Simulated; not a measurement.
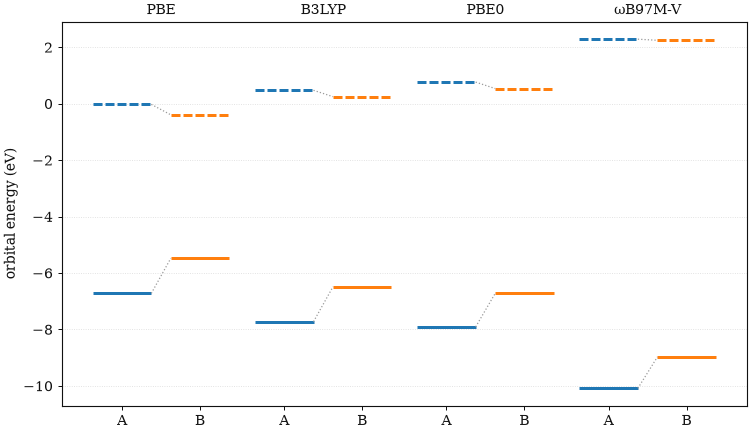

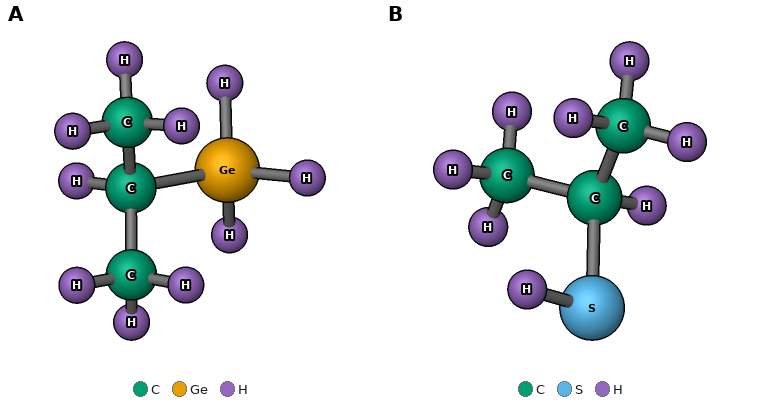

One change: A, C₃H₁₀Ge (SMILES C[CH](C)[GeH3]), becomes B, C₃H₈S (SMILES CC(C)S). GeH₃ on C is replaced by SH. HOMO (solid) and LUMO (dashed) computed in def2-TZVPP at PBE0-D4/def2-TZVP geometries, both minima by their frequencies, gas phase. Empty levels above zero depend strongly on the basis.

Question: What does the change do to HOMO and LUMO?

Answer: PBE: the HOMO rises by 1.24 eV, the LUMO falls by 0.37 eV, and the separation goes from 6.70 to 5.08 eV. B3LYP: the HOMO rises by 1.24 eV, the LUMO falls by 0.23 eV, and the separation goes from 8.20 to 6.74 eV. PBE0: the HOMO rises by 1.18 eV, the LUMO falls by 0.23 eV, and the separation goes from 8.67 to 7.26 eV. ωB97M-V: the HOMO rises by 1.11 eV, the LUMO falls by 0.04 eV, and the separation goes from 12.37 to 11.22 eV.

Question: Do the functionals agree on the effect?

Answer: They agree on the direction for both levels; the HOMO shift lies between 1.11 and 1.24 eV and the LUMO shift between −0.37 and −0.04 eV, while the separations themselves differ by up to 6.1 eV between functionals.
